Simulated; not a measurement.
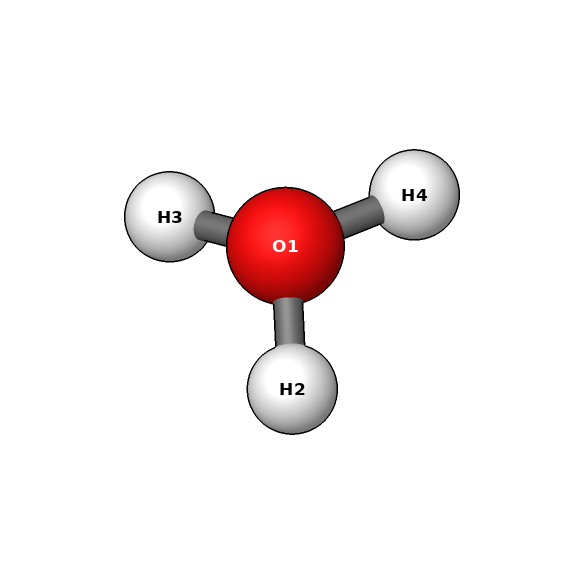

The questions are on Mulliken charges. State: charge +1, singlet. The geometry was computed by an optimisation with PBE0-D4/def2-TZVP. No frequency run is at hand to confirm it as a minimum. Method: RKS PBE0-D4/def2-TZVP.

List the Mulliken charges.

```csv
atom,value (e)
O1,−0.39
H2,0.46
H3,0.46
H4,0.46
```

Mulliken values depend strongly on the basis set and can even reverse the polarity of a bond.

The PBE0-D4/def2-TZVP relaxation behind this (4 atoms in its input) took 0.9 s of wall time on 4 threads of Arm Neoverse V1. The host was shared, so the time is rough. The program was a development build.
